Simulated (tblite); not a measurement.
# C4H15NOSi3: geometry relaxation (part 1 of 4)

- system: C4H15NOSi3
- method: GFN2-xTB geometry optimisation, gas phase (tblite 0.8.0)

It belongs to a series of runs on one base structure; here: C replaced by Si.

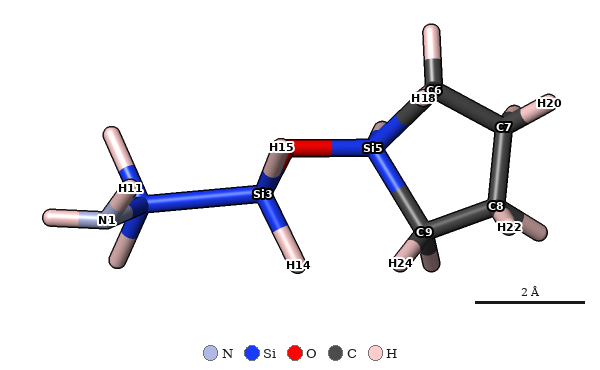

Fig. 1: The input geometry (stick view, seen at a tilt; atoms are numbered from 1 in the order of the input).

Summary:

```csv
quantity,value
outcome,converged
total energy,−775.6309 eV
hardware,"1 CPU thread, shared host"
wall time,1.1 s
peak memory,0.18 GiB
```

The input:
```
{"job": {"kind": "relax", "xc": "GFN2-xTB", "basis": "xTB"}, "charge": 0, "multiplicity": 1}
N      4.864400     0.693200     0.225000
Si     3.709500    -0.396700    -0.594200
Si     1.587100     0.156800    -0.172200
O      0.648100    -1.217500    -0.465100
Si    -1.001400    -1.022700    -0.568400
C     -1.880800    -0.707200     1.057300
C     -3.121500    -0.088400     0.454900
C     -2.752000     0.959200    -0.512900
C     -1.594900     0.535800    -1.365000
H      5.814000     0.332600     0.123200
H      4.595700     0.908400     1.210700
H      3.925600    -1.781100    -0.078300
H      3.996400    -0.458000    -2.011800
H      1.183500     1.318500    -0.971900
H      1.510100     0.452400     1.276300
H     -1.621700    -2.146000    -1.267700
H     -2.062600    -1.643700     1.599900
H     -1.352000     0.056200     1.644300
H     -3.653100    -0.913000    -0.067700
H     -3.788200     0.241000     1.267300
H     -3.627900     1.092800    -1.211000
H     -2.617700     1.971000    -0.062400
H     -1.917900     0.347400    -2.386200
H     -0.854300     1.329000    -1.283100
```

The first line tells a small driver script what to run in tblite; the rest is the geometry in Å.

Command:
```bash
OMP_NUM_THREADS=1 python <driver script> task.json out
```

What the program printed:
```
step      E/eV     max force
  0    -774.50388    3.101
  1    -774.80408    0.971
  2    -774.91621    0.769
  3    -775.02332    0.788
  4    -775.09946    0.647
  5    -775.16513    0.574
  6    -775.21181    0.438
  7    -775.26021    0.562
  8    -775.30184    0.500
  9    -775.33630    0.339
 10    -775.36039    0.323
 11    -775.37909    0.331
 12    -775.39912    0.366
 13    -775.41878    0.292
 14    -775.43211    0.202
 15    -775.44031    0.231
 16    -775.44755    0.213
 17    -775.45581    0.199
 18    -775.46417    0.214
 19    -775.47051    0.144
 20    -775.47518    0.145
 21    -775.48008    0.165
 22    -775.48641    0.190
 23    -775.49362    0.195
 24    -775.50024    0.175
 25    -775.50609    0.188
 26    -775.51269    0.188
 27    -775.52112    0.184
 28    -775.52956    0.194
 29    -775.53594    0.172
 30    -775.54137    0.173
 31    -775.54714    0.175
 32    -775.55359    0.173
 33    -775.56007    0.175
 34    -775.56560    0.184
 35    -775.56996    0.136
 36    -775.57380    0.128
 37    -775.57779    0.156
 38    -775.58182    0.175
 39    -775.58549    0.182
 40    -775.58851    0.152
 41    -775.59154    0.163
 42    -775.59416    0.110
 43    -775.59616    0.100
 44    -775.59812    0.112
 45    -775.60081    0.124
 46    -775.60365    0.133
 47    -775.60632    0.122
 48    -775.60837    0.091
 49    -775.60998    0.088
 50    -775.61144    0.099
 51    -775.61292    0.096
 52    -775.61427    0.082
 53    -775.61536    0.062
 54    -775.61632    0.068
 55    -775.61730    0.064
 56    -775.61825    0.069
 57    -775.61898    0.063
 58    -775.61952    0.059
 59    -775.62000    0.054
 60    -775.62058    0.060
 61    -775.62128    0.062
 62    -775.62205    0.061
 63    -775.62290    0.087
 64    -775.62385    0.091
 65    -775.62477    0.071
 66    -775.62547    0.060
 67    -775.62593    0.042
 68    -775.62630    0.039
 69    -775.62674    0.046
 70    -775.62727    0.051
 71    -775.62782    0.047
 72    -775.62825    0.037
 73    -775.62857    0.034
 74    -775.62889    0.039
 75    -775.62928    0.041
 76    -775.62970    0.048
 77    -775.63005    0.035
 78    -775.63025    0.024
 79    -775.63036    0.021
 80    -775.63046    0.019
 81    -775.63057    0.021
 82    -775.63066    0.019
 83    -775.63073    0.020
 84    -775.63077    0.016
 85    -775.63081    0.013
 86    -775.63085    0.011
 87    -775.63088    0.009
```

Trajectory as extended XYZ (Å, eV, eV/Å), 34 of the 88 frames kept, from step=0 to step=87:
```
24
Properties=species:S:1:pos:R:3:forces:R:3 step=0 energy=-774.50388
N     4.8644    0.6932    0.2250   -1.0660  -0.7210   0.0240
Si    3.7095   -0.3967   -0.5942    1.0090  -0.3200   0.7610
Si    1.5871    0.1568   -0.1722   -0.2380  -0.5920   0.3860
O     0.6481   -1.2175   -0.4651   -0.2900   1.5120  -0.0170
Si   -1.0014   -1.0227   -0.5684    1.3030  -1.2710   0.2030
C    -1.8808   -0.7072    1.0573    0.6880  -0.1620  -0.1700
C    -3.1215   -0.0884    0.4549   -1.2450  -1.5440   1.5570
C    -2.7520    0.9592   -0.5129   -2.0810   1.8910  -1.3070
C    -1.5949    0.5358   -1.3650    0.5900   0.5130  -0.3070
H     5.8140    0.3326    0.1232   -0.3980   0.4310   0.4970
H     4.5957    0.9084    1.2107    0.7350  -0.3250  -1.2140
H     3.9256   -1.7811   -0.0783    0.1430   0.1260  -0.1810
H     3.9964   -0.4580   -2.0118    0.3930   0.1100  -0.3030
H     1.1835    1.3185   -0.9719   -0.1410  -0.0370   0.1570
H     1.5101    0.4524    1.2763   -0.4060   0.1070  -0.1760
H    -1.6217   -2.1460   -1.2677    0.3450  -0.2860  -0.0340
H    -2.0626   -1.6437    1.5999   -0.0810   0.6710   0.2280
H    -1.3520    0.0562    1.6443   -0.1730  -0.5160   0.2250
H    -3.6531   -0.9130   -0.0677    0.0680   0.4760   0.1590
H    -3.7882    0.2410    1.2673   -0.0270   0.2250  -0.3280
H    -3.6279    1.0928   -1.2110    0.4120   0.1400   0.6410
H    -2.6177    1.9710   -0.0624    0.1600  -0.7730   0.0000
H    -1.9179    0.3474   -2.3862    0.2710   0.4270  -0.0900
H    -0.8543    1.3290   -1.2831    0.0310  -0.0830  -0.7110
24
Properties=species:S:1:pos:R:3:forces:R:3 step=3 energy=-775.02332
N     4.8261    0.6488    0.2094    0.1240   0.0630  -0.1400
Si    3.7411   -0.4288   -0.5725   -0.3910  -0.4720  -0.4960
Si    1.6029    0.1447   -0.1519    0.5620   0.5300   0.0920
O     0.6496   -1.1396   -0.4686    0.0740  -0.0120  -0.1460
Si   -0.9669   -1.0639   -0.5683   -0.3470   0.3670  -0.2330
C    -1.8576   -0.7155    1.0408   -0.3080   0.0740   0.0660
C    -3.1504   -0.1197    0.4900    0.0680   0.3360  -0.2470
C    -2.8144    0.9846   -0.5349    0.2600  -0.4140   0.1360
C    -1.5929    0.5451   -1.3622   -0.1370  -0.0610  -0.0110
H     5.7880    0.3649    0.1527    0.2700   0.1220  -0.0300
H     4.6315    0.8969    1.1611   -0.0980   0.1430   0.1980
H     3.9410   -1.7862   -0.0876    0.2520  -0.4860   0.0120
H     4.0250   -0.4489   -2.0184    0.2790   0.0750   0.1500
H     1.1768    1.3092   -0.9545    0.0310  -0.1030   0.2290
H     1.4776    0.4617    1.2703   -0.3240   0.1510   0.1470
H    -1.5923   -2.1730   -1.2720    0.3850  -0.3630  -0.0700
H    -2.0661   -1.6067    1.6225   -0.0440   0.0560   0.2530
H    -1.3585    0.0258    1.6626    0.0710  -0.1290   0.0970
H    -3.6643   -0.9028   -0.0619   -0.2420  -0.1150   0.0950
H    -3.8066    0.2580    1.2703   -0.0780   0.0180   0.0850
H    -3.6509    1.1126   -1.2051   -0.4070   0.1960  -0.0470
H    -2.6108    1.9412   -0.0535   -0.0440  -0.0940   0.1560
H    -1.8960    0.3772   -2.3955    0.1440   0.2030  -0.0270
H    -0.8435    1.3342   -1.3317   -0.1000  -0.0830  -0.2680
24
Properties=species:S:1:pos:R:3:forces:R:3 step=5 energy=-775.16513
N     4.8115    0.6231    0.1906    0.2300   0.1160   0.1180
Si    3.7401   -0.4791   -0.5893    0.1050  -0.1370  -0.1100
Si    1.6454    0.1694   -0.1324   -0.1180   0.1310   0.0980
O     0.6563   -1.0889   -0.4807   -0.0710  -0.0900  -0.1130
Si   -0.9685   -1.0638   -0.5829   -0.1330   0.3150  -0.0320
C    -1.8647   -0.7160    1.0346   -0.3110   0.0710   0.1770
C    -3.1630   -0.1152    0.4917   -0.1320   0.0360  -0.1020
C    -2.8339    0.9713   -0.5378    0.1490   0.1450  -0.1450
C    -1.6037    0.5462   -1.3620   -0.0510   0.0520  -0.2770
H     5.7886    0.3939    0.1676    0.2880  -0.0350  -0.3130
H     4.6454    0.8992    1.1421   -0.3750   0.1160   0.1230
H     3.9685   -1.8247   -0.0929    0.1990  -0.5380  -0.0130
H     4.0631   -0.4384   -2.0142    0.2350  -0.0160  -0.0630
H     1.1750    1.2987   -0.9286    0.0680   0.2210   0.0500
H     1.4348    0.4785    1.2775   -0.1570   0.1660   0.2220
H    -1.5456   -2.2146   -1.2791    0.4220  -0.1510   0.0190
H    -2.0720   -1.5808    1.6537   -0.1150  -0.1730   0.0480
H    -1.3573   -0.0008    1.6801    0.0890   0.1030  -0.0950
H    -3.6886   -0.9045   -0.0507   -0.1460  -0.0470   0.1840
H    -3.8237    0.2700    1.2783    0.1420  -0.0740  -0.1110
H    -3.6925    1.1382   -1.2038    0.1430   0.0040   0.2680
H    -2.6100    1.9163   -0.0372   -0.0910  -0.0580   0.0690
H    -1.8738    0.4089   -2.4048   -0.1430  -0.0410  -0.1370
H    -0.8431    1.3330   -1.3788   -0.2270  -0.1170   0.1340
24
Properties=species:S:1:pos:R:3:forces:R:3 step=8 energy=-775.30184
N     4.8221    0.6030    0.1866   -0.0370  -0.2180   0.0530
Si    3.7604   -0.5392   -0.6005    0.2670   0.1130   0.4070
Si    1.6685    0.1958   -0.1013   -0.1870  -0.3010   0.0060
O     0.6520   -1.0445   -0.5032   -0.1070   0.1510   0.0620
Si   -0.9821   -1.0375   -0.5938    0.1270  -0.2510   0.1630
C    -1.8980   -0.7128    1.0438    0.2310  -0.1200  -0.1200
C    -3.1853   -0.1091    0.4821    0.0270  -0.1800   0.1280
C    -2.8392    0.9708   -0.5496   -0.1740   0.0640   0.1060
C    -1.6264    0.5509   -1.3926   -0.1030  -0.0380  -0.0670
H     5.8159    0.4197    0.1439   -0.1250   0.0470  -0.1050
H     4.6144    0.9112    1.1293   -0.0700  -0.0850  -0.2400
H     4.0181   -1.9183   -0.1061    0.0430   0.0730  -0.2200
H     4.1297   -0.4326   -2.0188    0.1010  -0.1140   0.0600
H     1.1832    1.3219   -0.8983    0.1480   0.2440   0.0500
H     1.3764    0.5154    1.3085    0.0230   0.0670  -0.0330
H    -1.4431   -2.2648   -1.2791    0.3610   0.1910   0.1510
H    -2.0942   -1.5752    1.6831   -0.1240  -0.0160  -0.2200
H    -1.3504   -0.0114    1.6813   -0.1500   0.1270  -0.1880
H    -3.7308   -0.9123   -0.0194   -0.0500   0.0150   0.0150
H    -3.8273    0.2778    1.2745   -0.0340   0.1320  -0.0210
H    -3.7160    1.1637   -1.1746    0.0810   0.0090   0.0130
H    -2.6173    1.8915   -0.0128    0.0730   0.1130   0.0090
H    -1.8773    0.4304   -2.4382   -0.3140  -0.1440  -0.1960
H    -0.8650    1.3254   -1.4037   -0.0080   0.1210   0.1880
24
Properties=species:S:1:pos:R:3:forces:R:3 step=11 energy=-775.37909
N     4.8298    0.5737    0.1901   -0.0410  -0.0220  -0.0530
Si    3.7876   -0.5673   -0.5761   -0.2840  -0.0900  -0.1440
Si    1.6690    0.1905   -0.0841    0.1950   0.1350  -0.0370
O     0.6400   -1.0121   -0.5094    0.0860  -0.0370   0.0840
Si   -0.9840   -1.0354   -0.5889   -0.0020   0.1220  -0.1140
C    -1.9019   -0.7212    1.0376   -0.0760   0.0280  -0.0800
C    -3.1947   -0.1178    0.4861   -0.0170   0.0940  -0.0140
C    -2.8507    0.9721   -0.5432    0.0100  -0.0880   0.0450
C    -1.6513    0.5474   -1.4170   -0.0600  -0.0680   0.1300
H     5.8250    0.4391    0.1157   -0.0150   0.0680   0.0630
H     4.5854    0.9129    1.1047    0.1120   0.0210   0.0560
H     4.0538   -1.9680   -0.1399    0.0100   0.1500  -0.1440
H     4.1795   -0.4452   -2.0054   -0.0300  -0.1390   0.2770
H     1.2110    1.3612   -0.8702    0.2320  -0.0320   0.1610
H     1.3464    0.5446    1.3223    0.0960  -0.0340  -0.1490
H    -1.3387   -2.2777   -1.2633    0.1370  -0.0880  -0.0080
H    -2.1205   -1.5784    1.6738    0.0290  -0.0240  -0.1330
H    -1.3633   -0.0007    1.6588   -0.1070   0.0310  -0.0670
H    -3.7616   -0.9164    0.0008    0.0200   0.0340  -0.0460
H    -3.8301    0.2953    1.2707    0.0020   0.0430   0.0750
H    -3.7244    1.1803   -1.1568   -0.1020   0.0340  -0.0590
H    -2.6136    1.8891    0.0017    0.0730  -0.0300  -0.0550
H    -1.9177    0.4258   -2.4711   -0.1390  -0.0330   0.2490
H    -0.8869    1.3281   -1.3959   -0.1270  -0.0760  -0.0380
24
Properties=species:S:1:pos:R:3:forces:R:3 step=13 energy=-775.41878
N     4.8264    0.5493    0.1872   -0.0230   0.1240   0.0260
Si    3.7831   -0.5899   -0.5676   -0.1710   0.0240  -0.1470
Si    1.6845    0.1939   -0.0770    0.0860   0.1440   0.0020
O     0.6404   -0.9897   -0.5037    0.1320  -0.0570   0.0470
Si   -0.9801   -1.0307   -0.5941    0.0200   0.1240  -0.1100
C    -1.9060   -0.7253    1.0235   -0.2560   0.1400   0.0200
C    -3.2036   -0.1189    0.4915   -0.1530   0.1420  -0.1060
C    -2.8636    0.9683   -0.5360    0.0170   0.0820  -0.1180
C    -1.6717    0.5395   -1.4186   -0.0580   0.0250   0.0720
H     5.8238    0.4588    0.1069    0.0460  -0.0110   0.0000
H     4.5822    0.9133    1.0891    0.0600   0.0620   0.1690
H     4.0755   -1.9802   -0.1756   -0.0080  -0.1060   0.0110
H     4.2067   -0.4666   -1.9726   -0.0450  -0.0990  -0.0130
H     1.2501    1.3830   -0.8382    0.1830   0.0190   0.0420
H     1.3382    0.5586    1.3149    0.1310  -0.0420  -0.0190
H    -1.2620   -2.2915   -1.2534    0.0350  -0.1760  -0.0780
H    -2.1338   -1.5802    1.6541    0.1010  -0.0910  -0.0320
H    -1.3831    0.0079    1.6389    0.0090  -0.0120   0.0320
H    -3.7778   -0.9141    0.0079   -0.0020   0.0520  -0.0180
H    -3.8332    0.3118    1.2758    0.0760  -0.0910   0.0560
H    -3.7383    1.1937   -1.1519    0.0140  -0.0150   0.0770
H    -2.6031    1.8846    0.0048   -0.0120  -0.0990  -0.0590
H    -1.9562    0.4196   -2.4688   -0.0580  -0.0320   0.2590
H    -0.9101    1.3246   -1.3960   -0.1240  -0.1080  -0.1150
24
Properties=species:S:1:pos:R:3:forces:R:3 step=16 energy=-775.44755
N     4.8211    0.5454    0.1897   -0.0190   0.0700   0.0460
Si    3.7725   -0.5975   -0.5676    0.2020   0.0090   0.0680
Si    1.6977    0.2044   -0.0735   -0.0280  -0.0210   0.0180
O     0.6510   -0.9804   -0.4937   -0.0290   0.0530   0.0040
Si   -0.9737   -1.0242   -0.6026    0.0260  -0.1190   0.0860
C    -1.9257   -0.7181    1.0123    0.0790  -0.0380  -0.0390
C    -3.2208   -0.1088    0.4865   -0.0080  -0.0510   0.0330
C    -2.8726    0.9721   -0.5373   -0.0650   0.0230   0.0420
C    -1.6903    0.5345   -1.4119    0.0100  -0.0260  -0.0160
H     5.8217    0.4687    0.1006   -0.0760  -0.0350  -0.0140
H     4.5874    0.9175    1.0942    0.0450  -0.0080   0.0550
H     4.0851   -1.9941   -0.1982   -0.0630  -0.0470   0.0560
H     4.2176   -0.4922   -1.9578   -0.0320  -0.0350  -0.1940
H     1.2958    1.4043   -0.8167    0.0750   0.1230  -0.0780
H     1.3510    0.5626    1.3103    0.1070  -0.0080   0.1310
H    -1.2091   -2.3105   -1.2522    0.0230   0.0180  -0.0080
H    -2.1320   -1.5891    1.6328    0.0410   0.0360  -0.0420
H    -1.3978    0.0134    1.6280   -0.0210  -0.0530   0.0430
H    -3.7902   -0.9067    0.0076   -0.1040   0.0420  -0.0530
H    -3.8303    0.3148    1.2861   -0.0500  -0.0290   0.0400
H    -3.7471    1.2015   -1.1447   -0.0580   0.0510  -0.0230
H    -2.5966    1.8781    0.0017   -0.0260   0.0730   0.0410
H    -1.9922    0.4077   -2.4464   -0.0680  -0.0820  -0.0740
H    -0.9342    1.3162   -1.4061    0.0400   0.0560  -0.1240
```

Hardware used: one thread of Arm Neoverse V1. The machine was shared with other jobs.
